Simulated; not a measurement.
```sh
dft run in.yaml --threads 8 --pin off --events-out ev --progress --plain --max-ram 19148MiB
```

```yaml
crystal:
  periodic: [false, false, false]
  atoms:
    - {symbol: Si, position_ang: [0.485945, -0.046513, -0.465847]}
    - {symbol: H, position_ang: [1.908232, -0.287909, 0.920260]}
    - {symbol: C, position_ang: [-0.215351, -1.677441, 0.089815]}
    - {symbol: C, position_ang: [-0.757399, 1.027135, -1.343113]}
    - {symbol: H, position_ang: [1.742207, -0.105480, -1.261222]}
    - {symbol: H, position_ang: [1.456305, 0.385305, 1.311917]}
    - {symbol: Se, position_ang: [0.201743, 2.005865, 2.061628]}
    - {symbol: H, position_ang: [-0.995370, -1.502762, 0.846352]}
    - {symbol: H, position_ang: [0.546912, -2.348759, 0.507808]}
    - {symbol: H, position_ang: [-0.688279, -2.169665, -0.776430]}
    - {symbol: H, position_ang: [-0.363255, 2.042791, -1.485959]}
    - {symbol: H, position_ang: [-0.967256, 0.587181, -2.335972]}
    - {symbol: H, position_ang: [-1.684676, 1.093965, -0.757941]}
    - {symbol: H, position_ang: [-0.669757, 0.996287, 2.688604]}
basis:
  gaussian: {orbitals: def2-SVP}
hamiltonian: {xc: pbe0, dispersion: d4}
phonons: {}
scf: {lower_state_search: off}
```

Geometry: start.

What structure does this define?

Formula C₂H₁₀SeSi. Judged by distances it falls into 4 fragments: C2H7Si, H, H, HSe. Coordination: 1 Si trigonal pyramidal; 2 C tetrahedral.

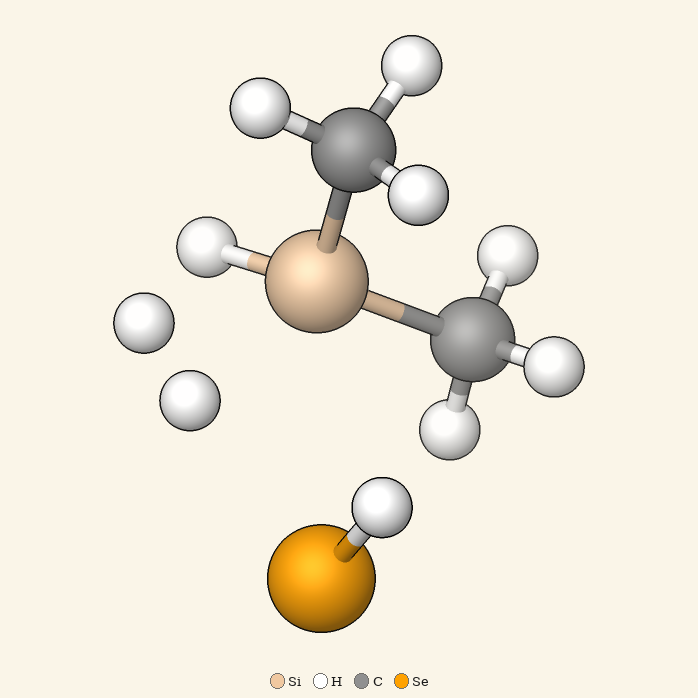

Time and hardware: the PBE0-D4/def2-SVP run behind this (14 atoms in its input) took 44 s of wall time on 8 threads of Intel Xeon 6975P-C. The host was shared, and the program was a development build.
